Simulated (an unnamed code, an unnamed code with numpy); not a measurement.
# CdPbS2 (invented, CuAu-ordered zincblende type): doping and the phonons, part 2 of 2

Does heavy doping soften CdPbS2 (invented, CuAu-ordered zincblende type)? The cell was relaxed beforehand at this level; its volume lies 18.0 % over that of the starting entry.

unnamed code; DFT PBEsol, scalar-relativistic, plane waves, PAW.

So far. Step 2 (Tighter thresholds): Little changed from the start: no atom moved by 0.005 Å and no cell edge by 0.1 %. The relaxed cell has a = 4.311, c = 6.331 Å (conventional setting).

## Step 6: Phonons, charge -0.16 e/cell

Input file input.yaml:

```yaml
crystal:
  lattice:
    - [4.3114907807, 0.0, 0.0]
    - [0.0, 4.3114907807, 0.0]
    - [0.0, 0.0, 6.3310129922]
  atoms:
    - { symbol: Cd, position: [0.0, 0.0, 0.0] }
    - { symbol: Pb, position: [0.5, 0.5, 0.5] }
    - { symbol: S, position: [0.0, 0.5, 0.2136100115] }
    - { symbol: S, position: [0.5, 0.0, 0.7863899885] }
total_charge: -0.16
kpoints:
  mp_grid: { grid: [8, 8, 6] }
hamiltonian:
  xc: pbesol
scf:
  occupations: { method: fermi_dirac, width: 0.05 }
  n_extra_bands: 10
output:
  eigenvalues: true
phonons:
  method: dfpt
```

On the command line:

```bash
> dft run input.yaml --threads 4 --pin off --max-ram 8192MiB --backend cpu --events-out ev --progress --plain --runs-dir out
```

Numbers of over 12 decimals in the logs are rounded to 6 here.

The program printed:

```text
[...]
Crystal: 4 atoms, lattice volume = 117.687 Å³
Basis set: ecut = 420 eV, 2309 PW (Γ), exchange–correlation on 60×60×90 points (8 copies of the dense FFT grid, shifted against one another)
Bands: 34, of which v1, the nominal top of the filled ones, is band 23 counted from 1 (22 counted from 0)
Symmetry: 8 space group operations
k-points: 100 of 384 (irreducible under 4 space group operations, time reversal used)
[...]
k-point 1: bands = [... 19 lower, 3.4751, 4.8489, 4.8489, 5.1219, 7.7531, 8.2907, 9.5605, 9.5605, ... 7 higher]
  k-point 2: bands = [... 19 lower, 3.6851, 4.5360, 4.5360, 5.7405, 7.5217, 8.6308, 9.5641, 9.8549, ... 7 higher]
  k-point 99: bands = [... 19 lower, 2.9064, 2.9064, 3.3352, 6.2024, 8.7048, 8.7048, 10.6745, 10.9374, ... 7 higher]
[...]
ASR residual: 4.495e-5 → 0.000e0 eV/Å²; symmetrization residual: 1.164e-5 eV/Å²
  ASR residual per site (eV/Å²): 4.49e-5 1.76e-5 1.78e-5 1.78e-5
[...]
[key lines of the parts left out:]
SCF converged after 11 iterations
Free energy (F): -21709.267125 eV
Fermi energy:    7.595622 eV
```

Elapsed: 44 s, on 4 threads of Intel Xeon Platinum 8488C (Sapphire Rapids), shared host; peak memory 1.5 GiB.

## Step 7: Ground state, charge -0.04 e/cell

Edit input.yaml of step 6 so:

```diff
@@ -10,3 +10,3 @@
     - { symbol: S, position: [0.5, 0.0, 0.7863899885] }
-total_charge: -0.16
+total_charge: -0.04
 kpoints:
@@ -19,4 +19,5 @@
 output:
+  forces: true
+  stress: true
   eigenvalues: true
-phonons:
-  method: dfpt
+  populations: true
```

The program printed:

```text
[...]
Crystal: 4 atoms, lattice volume = 117.687 Å³
Basis set: ecut = 420 eV, 2309 PW (Γ), exchange–correlation on 60×60×90 points (8 copies of the dense FFT grid, shifted against one another)
Bands: 34, of which v1, the nominal top of the filled ones, is band 23 counted from 1 (22 counted from 0)
Symmetry: 8 space group operations
[...]
k-points: 60 of 384 (time reversal used)
[...]
k-point 2: bands = [... 19 lower, 3.7092, 4.5569, 4.5569, 5.7590, 7.5618, 8.6723, 9.6060, 9.8681, ... 7 higher]
  k-point 59: bands = [... 19 lower, 2.9299, 2.9299, 3.3626, 6.2222, 8.7373, 8.7373, 10.6971, 10.9854, ... 7 higher]
--- Löwdin populations: 4 sites ---
  site symbol       q [e]
     0     Cd     18.7556
     1     Pb     13.5407
     2      S      6.7389
     3      S      6.7389
  spilling = 0.005774 (of n_electrons = 46.040000)
[key lines of the parts left out:]
SCF converged after 8 iterations
Free energy (F): -21710.171313 eV
Fermi energy:    7.440660 eV
P = ⅓ Tr σ = 0.0383 GPa (0.383 kbar)
```

The job ended after 4.2 s (4 threads; peak memory 0.66 GiB).

## Step 8: Phonons, charge -0.04 e/cell

Edit input.yaml of step 7 so:

```diff
@@ -19,5 +19,4 @@
 output:
-  forces: true
-  stress: true
   eigenvalues: true
-  populations: true
+phonons:
+  method: dfpt
```

The program printed:

```text
[...]
Crystal: 4 atoms, lattice volume = 117.687 Å³
Basis set: ecut = 420 eV, 2309 PW (Γ), exchange–correlation on 60×60×90 points (8 copies of the dense FFT grid, shifted against one another)
Bands: 34, of which v1, the nominal top of the filled ones, is band 23 counted from 1 (22 counted from 0)
Symmetry: 8 space group operations
k-points: 100 of 384 (irreducible under 4 space group operations, time reversal used)
[...]
k-point 1: bands = [... 19 lower, 3.4990, 4.8701, 4.8701, 5.1418, 7.7953, 8.3313, 9.5743, 9.5743, ... 7 higher]
  k-point 2: bands = [... 19 lower, 3.7091, 4.5569, 4.5569, 5.7589, 7.5617, 8.6722, 9.6060, 9.8681, ... 7 higher]
  k-point 99: bands = [... 19 lower, 2.9299, 2.9299, 3.3626, 6.2221, 8.7373, 8.7373, 10.6971, 10.9854, ... 7 higher]
[...]
ASR residual: 4.079e-5 → 0.000e0 eV/Å²; symmetrization residual: 1.249e-5 eV/Å²
  ASR residual per site (eV/Å²): 2.53e-5 3.78e-5 4.08e-5 4.08e-5
[...]
[key lines of the parts left out:]
SCF converged after 13 iterations
Free energy (F): -21710.171313 eV
Fermi energy:    7.440640 eV
```

The job ended after 45 s (4 threads; peak memory 1.5 GiB).

## Step 9: Ground state, charge 0 e/cell

Edit input.yaml of step 8 so:

```diff
@@ -10,3 +10,2 @@
     - { symbol: S, position: [0.5, 0.0, 0.7863899885] }
-total_charge: -0.04
 kpoints:
@@ -19,4 +18,5 @@
 output:
+  forces: true
+  stress: true
   eigenvalues: true
-phonons:
-  method: dfpt
+  populations: true
```

The program printed:

```text
[...]
Crystal: 4 atoms, lattice volume = 117.687 Å³
Basis set: ecut = 420 eV, 2309 PW (Γ), exchange–correlation on 60×60×90 points (8 copies of the dense FFT grid, shifted against one another)
Bands: 33, of which v1, the nominal top of the filled ones, is band 23 counted from 1 (22 counted from 0)
Symmetry: 8 space group operations
[...]
k-points: 60 of 384 (time reversal used)
[...]
k-point 2: bands = [... 19 lower, 3.7173, 4.5638, 4.5638, 5.7654, 7.5757, 8.6858, 9.6195, 9.8734, ... 6 higher]
  k-point 59: bands = [... 19 lower, 2.9380, 2.9380, 3.3712, 6.2294, 8.7489, 8.7489, 10.7036, 11.0009, ... 6 higher]
--- Löwdin populations: 4 sites ---
  site symbol       q [e]
     0     Cd     18.7488
     1     Pb     13.5187
     2      S      6.7352
     3      S      6.7352
  spilling = 0.005699 (of n_electrons = 46.000000)
[key lines of the parts left out:]
SCF converged after 7 iterations
Free energy (F): -21710.465073 eV
Fermi energy:    6.746522 eV
P = ⅓ Tr σ = -0.0016 GPa (-0.016 kbar)
```

It took 3.8 s on 4 threads; peak memory 0.64 GiB; 14 s of CPU time.

At this level the gap is 1.05 eV on the k-mesh of the self-consistent run, which can miss the band edges.

## Step 10: Phonons, charge 0 e/cell

Edit input.yaml of step 9 so:

```diff
@@ -18,5 +18,4 @@
 output:
-  forces: true
-  stress: true
   eigenvalues: true
-  populations: true
+phonons:
+  method: dfpt
```

The program printed:

```text
[...]
Crystal: 4 atoms, lattice volume = 117.687 Å³
Basis set: ecut = 420 eV, 2309 PW (Γ), exchange–correlation on 60×60×90 points (8 copies of the dense FFT grid, shifted against one another)
Bands: 33, of which v1, the nominal top of the filled ones, is band 23 counted from 1 (22 counted from 0)
Symmetry: 8 space group operations
k-points: 100 of 384 (irreducible under 4 space group operations, time reversal used)
[...]
k-point 1: bands = [... 19 lower, 3.5071, 4.8770, 4.8770, 5.1486, 7.8098, 8.3448, 9.5798, 9.5798, ... 6 higher]
  k-point 2: bands = [... 19 lower, 3.7173, 4.5638, 4.5638, 5.7654, 7.5756, 8.6858, 9.6194, 9.8734, ... 6 higher]
  k-point 99: bands = [... 19 lower, 2.9380, 2.9380, 3.3712, 6.2294, 8.7488, 8.7488, 10.7036, 11.0008, ... 6 higher]
[...]
ASR residual: 5.406e-5 → 0.000e0 eV/Å²; symmetrization residual: 1.612e-5 eV/Å²
  ASR residual per site (eV/Å²): 2.62e-5 8.87e-6 5.41e-5 5.41e-5
[...]
[key lines of the parts left out:]
SCF converged after 10 iterations
Free energy (F): -21710.465073 eV
Fermi energy:    6.746528 eV
```

The job ended after 41 s (4 threads; peak memory 1.5 GiB).

## Step 11: Ground state, charge 0.04 e/cell

Edit input.yaml of step 10 so:

```diff
@@ -10,2 +10,3 @@
     - { symbol: S, position: [0.5, 0.0, 0.7863899885] }
+total_charge: 0.04
 kpoints:
@@ -18,4 +19,5 @@
 output:
+  forces: true
+  stress: true
   eigenvalues: true
-phonons:
-  method: dfpt
+  populations: true
```

The program printed:

```text
[...]
Crystal: 4 atoms, lattice volume = 117.687 Å³
Basis set: ecut = 420 eV, 2309 PW (Γ), exchange–correlation on 60×60×90 points (8 copies of the dense FFT grid, shifted against one another)
Bands: 33, of which v1, the nominal top of the filled ones, is band 23 counted from 1 (22 counted from 0)
Symmetry: 8 space group operations
[...]
k-points: 60 of 384 (time reversal used)
[...]
k-point 2: bands = [... 19 lower, 3.7087, 4.5558, 4.5558, 5.7568, 7.5784, 8.6926, 9.6278, 9.8726, ... 6 higher]
  k-point 59: bands = [... 19 lower, 2.9344, 2.9344, 3.3713, 6.2141, 8.7521, 8.7521, 10.7037, 11.0085, ... 6 higher]
--- Löwdin populations: 4 sites ---
  site symbol       q [e]
     0     Cd     18.7462
     1     Pb     13.5058
     2      S      6.7241
     3      S      6.7241
  spilling = 0.005653 (of n_electrons = 45.960000)
[key lines of the parts left out:]
SCF converged after 8 iterations
Free energy (F): -21710.712153 eV
Fermi energy:    6.106187 eV
P = ⅓ Tr σ = -0.0950 GPa (-0.950 kbar)
```

Run time: 4.1 s. Hardware: 4 threads; peak memory 0.65 GiB; 15 s of CPU time.

## Step 12: Phonons, charge 0.04 e/cell

Edit input.yaml of step 11 so:

```diff
@@ -19,5 +19,4 @@
 output:
-  forces: true
-  stress: true
   eigenvalues: true
-  populations: true
+phonons:
+  method: dfpt
```

The program printed:

```text
[...]
Crystal: 4 atoms, lattice volume = 117.687 Å³
Basis set: ecut = 420 eV, 2309 PW (Γ), exchange–correlation on 60×60×90 points (8 copies of the dense FFT grid, shifted against one another)
Bands: 33, of which v1, the nominal top of the filled ones, is band 23 counted from 1 (22 counted from 0)
Symmetry: 8 space group operations
k-points: 100 of 384 (irreducible under 4 space group operations, time reversal used)
[...]
k-point 1: bands = [... 19 lower, 3.4994, 4.8674, 4.8674, 5.1406, 7.8143, 8.3514, 9.5804, 9.5804, ... 6 higher]
  k-point 2: bands = [... 19 lower, 3.7088, 4.5558, 4.5558, 5.7569, 7.5785, 8.6927, 9.6278, 9.8726, ... 6 higher]
  k-point 99: bands = [... 19 lower, 2.9344, 2.9344, 3.3713, 6.2142, 8.7521, 8.7521, 10.7038, 11.0085, ... 6 higher]
[...]
ASR residual: 7.315e-5 → 0.000e0 eV/Å²; symmetrization residual: 1.616e-5 eV/Å²
  ASR residual per site (eV/Å²): 2.26e-5 7.32e-5 3.84e-5 3.84e-5
[...]
[key lines of the parts left out:]
SCF converged after 12 iterations
Free energy (F): -21710.712153 eV
Fermi energy:    6.106243 eV
```

Run time: 43 s. Hardware: 4 threads; peak memory 1.5 GiB; 2.7 min of CPU time.

## Step 13: Self-consistent run, charge 0.16 e/cell

Edit input.yaml of step 12 so:

```diff
@@ -10,3 +10,3 @@
     - { symbol: S, position: [0.5, 0.0, 0.7863899885] }
-total_charge: 0.04
+total_charge: 0.16
 kpoints:
@@ -19,4 +19,5 @@
 output:
+  forces: true
+  stress: true
   eigenvalues: true
-phonons:
-  method: dfpt
+  populations: true
```

The program printed:

```text
[...]
Crystal: 4 atoms, lattice volume = 117.687 Å³
Basis set: ecut = 420 eV, 2309 PW (Γ), exchange–correlation on 60×60×90 points (8 copies of the dense FFT grid, shifted against one another)
Bands: 33, of which v1, the nominal top of the filled ones, is band 23 counted from 1 (22 counted from 0)
Symmetry: 8 space group operations
[...]
k-points: 60 of 384 (time reversal used)
[...]
k-point 2: bands = [... 19 lower, 3.6841, 4.5327, 4.5327, 5.7298, 7.5880, 8.7127, 9.6533, 9.8713, ... 6 higher]
  k-point 59: bands = [... 19 lower, 2.9221, 2.9221, 3.3708, 6.1714, 8.7620, 8.7620, 10.7026, 11.0314, ... 6 higher]
--- Löwdin populations: 4 sites ---
  site symbol       q [e]
     0     Cd     18.7384
     1     Pb     13.4673
     2      S      6.6908
     3      S      6.6908
  spilling = 0.005515 (of n_electrons = 45.840000)
[key lines of the parts left out:]
SCF converged after 7 iterations
Free energy (F): -21711.435321 eV
Fermi energy:    5.965873 eV
P = ⅓ Tr σ = -0.3645 GPa (-3.645 kbar)
```

Elapsed: 4.4 s, on 4 threads; peak memory 0.65 GiB; 16 s of CPU time.

## Step 14: Phonons, charge 0.16 e/cell

Edit input.yaml of step 13 so:

```diff
@@ -19,5 +19,4 @@
 output:
-  forces: true
-  stress: true
   eigenvalues: true
-  populations: true
+phonons:
+  method: dfpt
```

The program printed:

```text
[...]
Crystal: 4 atoms, lattice volume = 117.687 Å³
Basis set: ecut = 420 eV, 2309 PW (Γ), exchange–correlation on 60×60×90 points (8 copies of the dense FFT grid, shifted against one another)
Bands: 33, of which v1, the nominal top of the filled ones, is band 23 counted from 1 (22 counted from 0)
Symmetry: 8 space group operations
k-points: 100 of 384 (irreducible under 4 space group operations, time reversal used)
[...]
k-point 1: bands = [... 19 lower, 3.4775, 4.8395, 4.8395, 5.1150, 7.8280, 8.3706, 9.5829, 9.5829, ... 6 higher]
  k-point 2: bands = [... 19 lower, 3.6842, 4.5327, 4.5327, 5.7298, 7.5880, 8.7127, 9.6533, 9.8713, ... 6 higher]
  k-point 99: bands = [... 19 lower, 2.9221, 2.9221, 3.3708, 6.1715, 8.7621, 8.7621, 10.7027, 11.0314, ... 6 higher]
[...]
ASR residual: 6.630e-5 → 0.000e0 eV/Å²; symmetrization residual: 1.175e-5 eV/Å²
  ASR residual per site (eV/Å²): 5.35e-5 3.05e-5 6.63e-5 6.63e-5
[...]
[key lines of the parts left out:]
SCF converged after 10 iterations
Free energy (F): -21711.435321 eV
Fermi energy:    5.965906 eV
```

Wall time 43 s (4 threads); peak memory 1.5 GiB.

## Step 15: Ground state, charge 0.4 e/cell

Edit input.yaml of step 14 so:

```diff
@@ -10,3 +10,3 @@
     - { symbol: S, position: [0.5, 0.0, 0.7863899885] }
-total_charge: 0.16
+total_charge: 0.4
 kpoints:
@@ -19,4 +19,5 @@
 output:
+  forces: true
+  stress: true
   eigenvalues: true
-phonons:
-  method: dfpt
+  populations: true
```

The program printed:

```text
[...]
Crystal: 4 atoms, lattice volume = 117.687 Å³
Basis set: ecut = 420 eV, 2309 PW (Γ), exchange–correlation on 60×60×90 points (8 copies of the dense FFT grid, shifted against one another)
Bands: 33, of which v1, the nominal top of the filled ones, is band 23 counted from 1 (22 counted from 0)
Symmetry: 8 space group operations
[...]
k-points: 60 of 384 (time reversal used)
[...]
k-point 2: bands = [... 19 lower, 3.6329, 4.4864, 4.4864, 5.6758, 7.6075, 8.7505, 9.7061, 9.8697, ... 6 higher]
  k-point 59: bands = [... 19 lower, 2.8977, 2.8977, 3.3686, 6.0849, 8.7835, 8.7835, 10.7000, 11.0773, ... 6 higher]
--- Löwdin populations: 4 sites ---
  site symbol       q [e]
     0     Cd     18.7224
     1     Pb     13.3895
     2      S      6.6242
     3      S      6.6242
  spilling = 0.005254 (of n_electrons = 45.600000)
[key lines of the parts left out:]
SCF converged after 8 iterations
Free energy (F): -21712.846123 eV
Fermi energy:    5.799243 eV
P = ⅓ Tr σ = -0.8932 GPa (-8.932 kbar)
```

Wall time 4.6 s (4 threads); peak memory 0.63 GiB; 17 s of CPU time.

## Step 16: Phonons, charge 0.4 e/cell

Edit input.yaml of step 15 so:

```diff
@@ -19,5 +19,4 @@
 output:
-  forces: true
-  stress: true
   eigenvalues: true
-  populations: true
+phonons:
+  method: dfpt
```

The program printed:

```text
[...]
Crystal: 4 atoms, lattice volume = 117.687 Å³
Basis set: ecut = 420 eV, 2309 PW (Γ), exchange–correlation on 60×60×90 points (8 copies of the dense FFT grid, shifted against one another)
Bands: 33, of which v1, the nominal top of the filled ones, is band 23 counted from 1 (22 counted from 0)
Symmetry: 8 space group operations
k-points: 100 of 384 (irreducible under 4 space group operations, time reversal used)
[...]
k-point 1: bands = [... 19 lower, 3.4319, 4.7834, 4.7834, 5.0642, 7.8554, 8.4081, 9.5890, 9.5890, ... 6 higher]
  k-point 2: bands = [... 19 lower, 3.6330, 4.4864, 4.4864, 5.6758, 7.6075, 8.7505, 9.7060, 9.8698, ... 6 higher]
  k-point 99: bands = [... 19 lower, 2.8978, 2.8978, 3.3686, 6.0850, 8.7835, 8.7835, 10.7000, 11.0773, ... 6 higher]
[...]
ASR residual: 7.173e-5 → 0.000e0 eV/Å²; symmetrization residual: 1.717e-5 eV/Å²
  ASR residual per site (eV/Å²): 3.05e-5 3.57e-5 7.17e-5 7.17e-5
[...]
[key lines of the parts left out:]
SCF converged after 11 iterations
Free energy (F): -21712.846123 eV
Fermi energy:    5.799278 eV
```

It took 43 s on 4 threads; peak memory 1.5 GiB.

## Step 17: The series

This step: DFT PBEsol, scalar-relativistic, plane waves, PAW (unnamed code with numpy post-processing).

At the cell of the ground state; adiabatic phonons, no LO-TO term. Series, by row:

| cell charge x on a uniform background (positive: holes) (e/cell) | carriers (cm^-3) | pressure change (GPa) | gap between the band sets (eV) | Fermi level - valence top (eV) | largest force component (eV/Å) | highest Γ mode (cm⁻¹) | lowest optical Γ mode (cm⁻¹) | lowest mode off Γ (cm⁻¹) |
| --- | --- | --- | --- | --- | --- | --- | --- | --- |
| -0.4 | 3.40e21 | 0.407 | 0.9986 | 1.544 | 0.1111 | 236.1 | 26.3 | - |
| -0.16 | 1.36e21 | 0.13 | 1.026 | 1.393 | 0.0481 | 250.3 | 34.6 | - |
| -0.04 | 3.40e20 | 0.039 | 1.041 | 1.218 | 0.0076 | 256.1 | 37.5 | - |
| 0 | 0 | -0.001 | 1.045 | - | 4.00e-4 | 258.7 | 38.1 | - |
| 0.04 | 3.40e20 | -0.094 | 1.068 | -0.108 | 0.0284 | 253.7 | 38.7 | - |
| 0.16 | 1.36e21 | -0.364 | 1.133 | -0.2056 | 0.1069 | 244.8 | 40 | - |
| 0.4 | 3.40e21 | -0.892 | 1.264 | -0.2857 | 0.277 | 234.3 | 42.3 | - |

Table of frequency by cell charge x on a uniform background (positive: holes):

| cell charge x on a uniform background (positive: holes) (e/cell) | highest Γ mode (cm⁻¹) | lowest optical Γ mode (cm⁻¹) |
| --- | --- | --- |
| -0.400 | 236 | 26.3 |
| -0.160 | 250 | 34.6 |
| -0.040 | 256 | 37.5 |
| 0.000 | 259 | 38.1 |
| 0.040 | 254 | 38.7 |
| 0.160 | 245 | 40 |
| 0.400 | 234 | 42.3 |

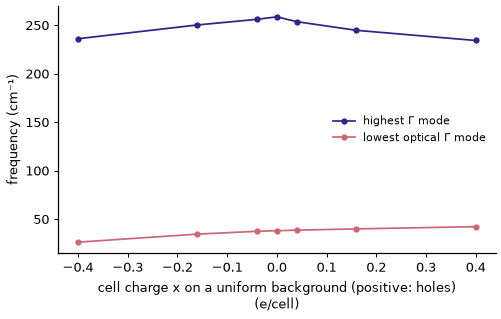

Frequency, plotted against cell charge x on a uniform background (positive: holes).

## Step 18: Summary of results

| Item | Value |
| --- | --- |
| cell charge x on a uniform background (positive: holes) (e/cell), first and last | -0.4 and 0.4 |
| pressure change (GPa), first and last | 0.407 and -0.892 |
| gap between the band sets (eV), first and last | 0.9986 and 1.264 |
| Fermi level - valence top (eV), first and last | 1.544 and -0.2857 |
| largest force component (eV/Å), first and last | 0.1111 and 0.277 |
| highest Γ mode (cm⁻¹), first and last | 236.1 and 234.3 |
| lowest optical Γ mode (cm⁻¹), first and last | 26.3 and 42.3 |

What this shows: With electrons at 3.4e21 cm⁻³ the highest zone-centre frequency falls by 8.7 %. With holes at 3.4e21 cm⁻³ the highest zone-centre frequency falls by 9.4 %. The highest zone-centre frequency goes from 259 to 234 cm⁻¹ at the last point. Frequencies are ranked by size, not followed by pattern, so where modes cross a single mode can soften far more than these figures show. In the members of the series only the zone centre was solved for the phonons. The ions stay at the places of the neutral crystal. The added charge is neutralised by a uniform background, so no dopant atoms are present, and the pressure of such a cell depends on that convention. Spin–orbit coupling is left out, which can shift and split bands of the heavier elements. The structure was built on a prototype and is not known to exist; its stability against other structures was not tested.

[Launcher and loader lines and one remark on files are left out of these logs.]

[Logs are printed without paths, hosts, clocks, repeated set-up lines and the standing remarks that a program may print on its own settings, such as how far it seeks lower states.]

[Hosts, paths, dates, database ids (printed as entryN), source tags and the programs' standing remarks are cut or masked in the printed files.]
